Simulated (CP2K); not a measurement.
# C3H3N (E-propargylimine) at DFTB2

What is the energy change on altering one bond length of C3H3N (E-propargylimine) at DFTB2? 

The results are computed with CP2K 2026.2.

1 further run of the same task is left out (it didn't finish).

### 1 The molecule

C3H3N: 7 atoms, total charge 0, spin state singlet. SMILES: `[H]/N=C/C#C`. The shape is that of a PBE0-D4/def2-TZVP optimisation.

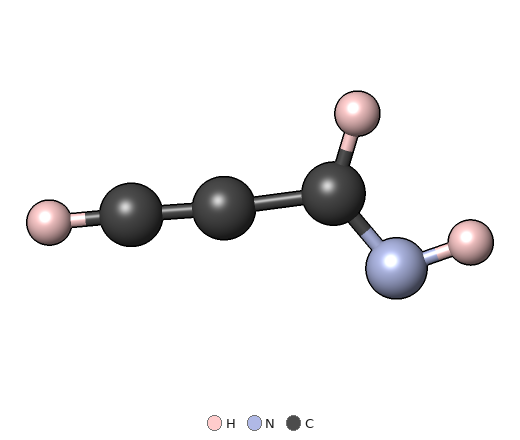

The structure, seen from a chosen angle (hydrogen pink, nitrogen light blue, carbon dark grey).

### 2 The energy at DFTB2

molecule.inp

```
&GLOBAL
  PROJECT_NAME molecule
  RUN_TYPE ENERGY
  PRINT_LEVEL MEDIUM
&END

&FORCE_EVAL
  METHOD QUICKSTEP
  &DFT
    CHARGE 0
    MULTIPLICITY 1
    &QS
      METHOD DFTB
      EPS_DEFAULT 1.0E-10
      &DFTB
        SELF_CONSISTENT T
        &PARAMETER
          PARAM_FILE_PATH DFTB/scc
          PARAM_FILE_NAME scc_parameter
          UFF_FORCE_FIELD uff_table
        &END
      &END
    &END
    &POISSON
      PERIODIC NONE
      POISSON_SOLVER ANALYTIC
    &END
    &SCF
      SCF_GUESS ATOMIC
      EPS_SCF 1.0E-06
      MAX_SCF 30
      &OT ON
        MINIMIZER DIIS
        PRECONDITIONER FULL_ALL
      &END
      &OUTER_SCF
        EPS_SCF 1.0E-06
        MAX_SCF 8
      &END
    &END
    &PRINT
      &MOMENTS
        PERIODIC F
        REFERENCE COM
        MAX_MOMENT 1
      &END
      &MO_CUBES
        NLUMO 3
        NHOMO -1
        WRITE_CUBE F
      &END
      &HIRSHFELD OFF
      &END
    &END
  &END
  &SUBSYS
    &CELL
      ABC [angstrom] 15.1 16 14.7
      PERIODIC NONE
    &END
    &COORD
      UNIT bohr
      H      1.5906014    -3.8077603     2.2740397
      N      0.1944528    -2.8902983     1.3149092
      C      0.9384569    -0.7011262     0.6808872
      C     -0.6494611     0.9978510    -0.6903170
      C     -1.8827530     2.5174553    -1.8409523
      H      2.8180352     0.0485660     1.1234233
      H     -3.0093511     3.8353503    -2.8620091
    &END
    &TOPOLOGY
      &CENTER_COORDINATES
      &END
    &END
  &END
&END
```

Started as:

```bash
$ OMP_NUM_THREADS=1 cp2k.psmp -i molecule.inp -o molecule.out
```

The program printed:

```text
CP2K| version string:                                       CP2K version 2026.2
[...]
 GLOBAL| Method name                                                        CP2K
[...]
 GLOBAL| Run type                                                         ENERGY
[...]
                             - Atoms:                                          7
[...]
                             - Spherical basis functions:                     19
[...]
 Number of electrons:                                                         20
[...]
     1 OT DIIS     0.15E+00    0.0     0.42546029        -6.4628926448 -6.46E+00
[...]
    26 OT DIIS     0.15E+00    0.0     0.00000062        -8.5533817399 -1.05E-11
  *** SCF run converged in    26 steps ***
[...]
 TB_DIPOLE| Moment [Debye]          0.94172532       0.66472249       0.09805912
 TB_DIPOLE| Derivative [a.u.]       0.00000000       0.00000000       0.00000000
 *** WARNING in qs_scf_post_tb.F:608 :: Printing of MO cube files not ***
 *** implemented for TB methods.                                      ***
 ENERGY| Total FORCE_EVAL ( QS ) energy [hartree]             -8.553381739855809
[...]
```

Run time: 0.48 s. Hardware: 1 thread of Arm Neoverse V1, shared host.

### 3 The distorted shape

run.inp

```
&GLOBAL
   PROJECT run
   RUN_TYPE ENERGY
   PRINT_LEVEL MEDIUM
&END GLOBAL

&FORCE_EVAL
   METHOD Quickstep
   &DFT
      CHARGE 0
      MULTIPLICITY 1
      &QS
         METHOD DFTB
         EPS_DEFAULT 1.0E-10
         &DFTB
            SELF_CONSISTENT T
            &PARAMETER
               PARAM_FILE_PATH DFTB/scc
               PARAM_FILE_NAME scc_parameter
               UFF_FORCE_FIELD uff_table
            &END PARAMETER
         &END DFTB
      &END QS
      &POISSON
         PERIODIC NONE
         POISSON_SOLVER ANALYTIC
      &END POISSON
      &SCF
         SCF_GUESS ATOMIC
         EPS_SCF 1.0E-06
         MAX_SCF 30
         &OT ON
            MINIMIZER DIIS
            PRECONDITIONER FULL_ALL
         &END OT
         &OUTER_SCF
            EPS_SCF 1.0E-06
            MAX_SCF 8
         &END OUTER_SCF
      &END SCF
      &PRINT
         &MOMENTS
            PERIODIC F
            REFERENCE COM
            MAX_MOMENT 1
         &END MOMENTS
         &MO_CUBES
            NLUMO 3
            NHOMO -1
            WRITE_CUBE F
         &END MO_CUBES
         &HIRSHFELD OFF
         &END HIRSHFELD
      &END PRINT
   &END DFT
   &SUBSYS
      &CELL
         ABC [angstrom] 15.2 16.1 14.8
         PERIODIC NONE
      &END CELL
      &COORD
         UNIT bohr
         H      1.7596090    -4.0054654     2.4272134
         N      0.3634605    -3.0880033     1.4680829
         C      1.1074645    -0.8988312     0.8340609
         C     -0.4804534     0.8001459    -0.5371433
         C     -1.7137454     2.3197503    -1.6877787
         H      2.9870428    -0.1491391     1.2765969
         H     -3.0093511     3.8353503    -2.8620091
      &END COORD
      &TOPOLOGY
         &CENTER_COORDINATES
         &END CENTER_COORDINATES
      &END TOPOLOGY
   &END SUBSYS
&END FORCE_EVAL
```

Started as:

```bash
$ OMP_NUM_THREADS=1 cp2k.psmp -i run.inp > run.out 2>&1
```

The program printed:

```text
CP2K| version string:                                       CP2K version 2026.2
[...]
 GLOBAL| Method name                                                        CP2K
[...]
 GLOBAL| Run type                                                         ENERGY
[...]
                             - Atoms:                                          7
[...]
                             - Spherical basis functions:                     19
[...]
 Number of electrons:                                                         20
[...]
     1 OT DIIS     0.15E+00    0.0     0.42794046        -6.3832686390 -6.38E+00
[...]
    27 OT DIIS     0.15E+00    0.0     0.00000089        -8.5418398813 -1.17E-11
  *** SCF run converged in    27 steps ***
[...]
 TB_DIPOLE| Moment [Debye]          0.86744766       0.75863514       0.02773795
 TB_DIPOLE| Derivative [a.u.]       0.00000000       0.00000000       0.00000000
 *** WARNING in qs_scf_post_tb.F:608 :: Printing of MO cube files not ***
 *** implemented for TB methods.                                      ***
 ENERGY| Total FORCE_EVAL ( QS ) energy [hartree]             -8.541839881284105
[...]
```

It took 0.5 s on 1 thread of Arm Neoverse V1, shared host.

### 4 Results

At DFTB2:

```
                                                         quantity        value
                                        first shape: total energy  -8.55338 Eh
           first shape: dipole moment (from atomic charges alone)       1.16 D
                                    distorted shape: total energy  -8.54184 Eh
       distorted shape: dipole moment (from atomic charges alone)       1.15 D
energy change with the C5–H7 bond stretched from 1.065 to 1.224 Å     0.314 eV
```

In words: With the C5–H7 bond stretched from 1.065 to 1.224 Å the energy rises by 0.31 eV (7.2 kcal/mol). The first shape isn't relaxed at this level, so the change isn't measured from a minimum. The dipole (first shape) comes from point charges on the atoms alone, without atomic dipoles, so it is partial. The dipole (distorted shape) comes from point charges on the atoms alone, without atomic dipoles, so it is partial.
